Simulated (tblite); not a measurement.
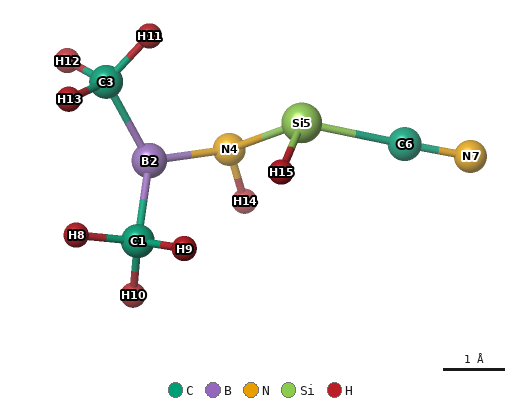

Starting structure of C$_{3}$H$_{8}$BN$_{2}$Si (multiplicity 2). Style: ball-and-stick. Shown at a tilt.

The calculation used tblite 0.8.0, GFN2-xTB geometry optimisation, gas phase.

```xyz
15

C    -1.3944   -1.0576   -0.0279
B    -0.6859    0.2227   -0.6671
C    -1.1919    1.6438   -0.2044
N     0.7951    0.1039   -1.0439
Si    1.6927    0.1772    0.5206
C     3.3601   -0.5642    0.3559
N     4.4271   -1.0200    0.2638
H    -2.4500   -0.7260    0.1770
H    -0.9008   -1.4006    0.8877
H    -1.5036   -1.8791   -0.7706
H    -0.4316    2.1893    0.3736
H    -1.4982    2.1807   -1.1310
H    -2.0716    1.4833    0.4698
H     0.9730   -0.7692   -1.5803
H     0.8756   -0.5763    1.4985
```

> Predict the outcome.

The energy falls by 1.388 eV in 137 geometry steps. The largest move after the best rigid fit is that of H15, 2.14 Å. By element the largest moves are H 2.14 Å, N 1.02 Å, C 0.68 Å, Si 0.55 Å, B 0.50 Å. Some distances before and after: B2–N4 1.533 → 1.409 Å, N4–Si5 1.805 → 1.733 Å, C1–H8 1.125 → 1.087 Å, C3–H13 1.120 → 1.090 Å. Among the angles between lasting bonds that change: B2–N4–Si5 105.3° → 130.6°, N4–Si5–H15 106.1° → 115.9°, B2–C1–H8 104.6° → 113.1°. The run took 0.89 s on 1 thread of Arm Neoverse V1, with other jobs on the host.

History of the run:

```
step  E − E(0), eV
   0        0.0000
   1       -0.2161
   2       -0.2947
   3       -0.4672
   4       -0.5054
   5       -0.5419
   6       -0.5680
   7       -0.6050
   8       -0.6412
   9       -0.6743
  10       -0.7009
  17       -0.8522
  23       -0.9675
  30       -1.1561
  37       -1.3210
  43       -1.3664
  50       -1.3745
  57       -1.3784
  63       -1.3793
  70       -1.3797
  77       -1.3801
  84       -1.3814
  90       -1.3823
  97       -1.3835
 104       -1.3847
 110       -1.3852
 117       -1.3862
 124       -1.3871
 130       -1.3875
 137       -1.3876
```

The structure at the end:

```xyz
15

C    -1.7890   -1.1231   -0.5826
B    -0.7073   -0.0167   -0.2340
C    -1.1255    1.4793    0.0729
N     0.6485   -0.3943   -0.1629
Si    2.0522    0.5192    0.2816
C     3.5321   -0.5542    0.1510
N     4.5114   -1.1312   -0.0487
H    -2.7307   -0.7055   -0.9292
H    -2.0152   -1.7146    0.3050
H    -1.4386   -1.8245   -1.3385
H    -0.2858    2.1721    0.0765
H    -1.8533    1.8477   -0.6472
H    -1.6057    1.5469    1.0488
H     0.8470   -1.3599   -0.3947
H     1.9557    1.2667    1.5238
```

After the run, drawn alike:

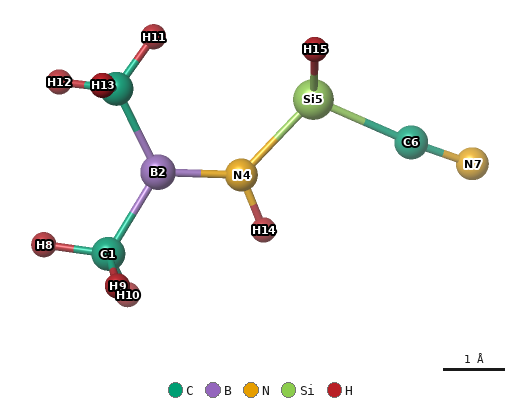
